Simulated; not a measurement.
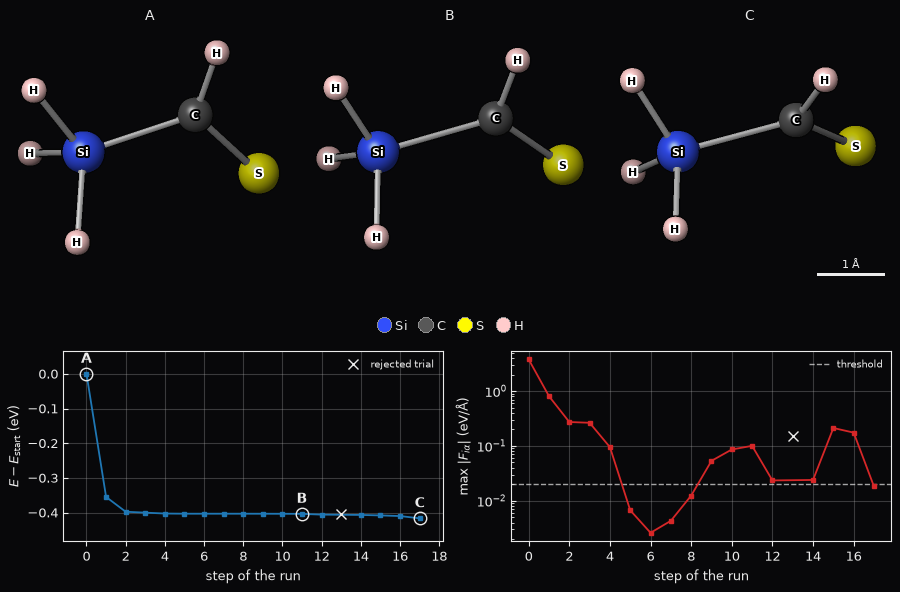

Frames of a relaxation of CH₄SSi, marked on the history of the run. Style: ball-and-stick. Shown at a tilt.

The run prepares the start of a later molecular dynamics calculation, from a guessed geometry.

Method: UKS PBE0-D4/STO-3G.

Input
```yaml
crystal:
  periodic: [false, false, false]
  atoms:
    - { symbol: Si, position_ang: [-0.6209, 0.2235, -0.2323] }
    - { symbol: C, position_ang: [1.0196, -0.3375, 0.2539] }
    - { symbol: S, position_ang: [1.1364, -1.4175, 1.4976] }
    - { symbol: H, position_ang: [-1.4739, -0.8294, -0.7083] }
    - { symbol: H, position_ang: [-0.5455, 1.2141, -1.3971] }
    - { symbol: H, position_ang: [-1.3543, 1.0123, 0.8562] }
    - { symbol: H, position_ang: [1.8998, 0.0664, -0.3157] }
magnetization:
  spin_polarized: true
basis:
  gaussian: { orbitals: STO-3G }
hamiltonian:
  xc: pbe0
  dispersion: d4
relax:
  f_tol: 0.02
  max_steps: 40
```

Run as
```bash
dft run input.yaml --threads 1 --pin off --max-ram 2048MiB --backend cpu --events-out ev --progress --plain --runs-dir out
```

Question: What happens along the run?

Answer: After 16 accepted moves (17 points after the start) the energy has fallen by 0.416 eV. Largest force component: 3.8 eV/Å at the start, 0.018 eV/Å at the end. The line search rejected the trial step at point 13 of the run, counted from 0. The forces were under the threshold at step 5 (counted from 0), but the run went on from there. The atom that moves furthest after the best rigid fit is H7 (0.51 Å). By element the largest moves are H 0.51 Å, S 0.50 Å, Si 0.09 Å, C 0.08 Å. Some distances before and after: Si1–H5 1.531 → 1.444 Å, Si1–H6 1.531 → 1.445 Å, Si1–C2 1.801 → 1.877 Å, C2–S3 1.651 → 1.611 Å. Bond angles that change, for instance: Si1–C2–S3 118.1° → 127.3°, H4–Si1–H5 104.6° → 109.6°, H5–Si1–H6 103.4° → 108.4°. Among other motions, groups turn about Si1–C2 by about 35°. The run took 2.1 min on 1 thread of Intel(R) Xeon(R) Processor @ 2.50GHz (Skylake/Cascade Lake), with other jobs on the host, peak memory 0.14 GiB. From step 0 to 11: S3 moves most (0.15 Å), energy −0.404 eV. From step 11 to 17: H7 moves most (0.40 Å), energy −0.013 eV.

Limits of the set-up: STO-3G is a minimal basis, so the numbers are rough.
